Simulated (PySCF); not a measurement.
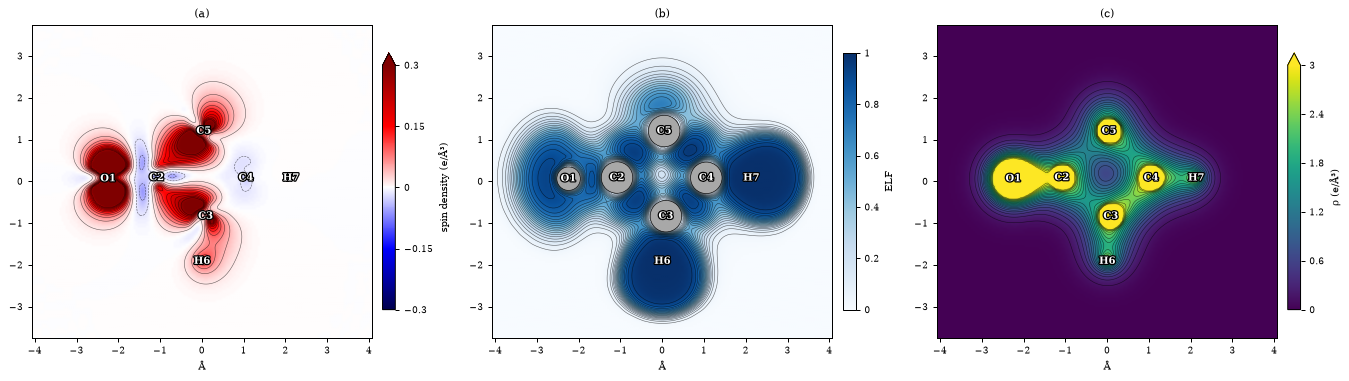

*C₄H₄O (SMILES O=C1[CH+][CH]C1) (charge +1, doublet). (a) spin density (α minus β); (b) electron localisation function; (c) electron density on the plane of atoms C2, C5 and C4. Grey discs cover the atomic cores in the ELF map.*

Geometry: GFN2-xTB.

These are results of PySCF, UKS B3LYP, pcH-1 on C H O, non-relativistic, mean-field spin-orbit, GIAO, not measurements.

```
atom    x (Å)    y (Å)    z (Å)
   O   1.2350   0.1035  -1.8804
   C   0.6167   0.1240  -0.8995
   C   0.2521   1.0527   0.2112
   C  -0.4983   0.2120   0.9219
   C  -0.2815  -0.8942  -0.0794
   H   0.5754   2.0852   0.2582
   H  -1.0545   0.2539   1.8400
   H   0.3252  -1.7364   0.2640
   H  -1.1566  -1.1946  -0.6611
```

> Read the bonding off the picture.

Atoms in the plane: O, C and H.
C–O (1.16 Å): the density is about 3.8 e/Å³ at the midpoint; the ELF peaks at about 0.85 between the atoms; a short, multiple covalent bond.
C–C (1.33 Å): ρ is about 2.4 e/Å³ halfway; the ELF peaks at about 0.90 between the atoms; a short, multiple covalent bond.
C–H (1.07 Å): the density is about 2.2 e/Å³ at the midpoint; the ELF climbs to about 1 towards the hydrogen, as it does in any bond to H; an ordinary covalent bond to hydrogen.
C–C (1.49 Å): the density is about 1.6 e/Å³ at the midpoint; the ELF peaks at about 0.95 between the atoms: a shared electron pair.
The ELF also peaks beside O1, away from the bonds: non-bonding electrons, paired or unpaired.
The unpaired spin (1 electron) lies mostly on O1 (about 0.5), C5 (about 0.2), C3 (about 0.2) and C2 (about 0.1), in electrons by Hirshfeld's partition.

The PySCF run behind this (9 atoms in its input) took 16 s (wall time) on one thread of Arm Neoverse V2, with a peak memory of 0.6 GiB. The host was shared with other jobs.
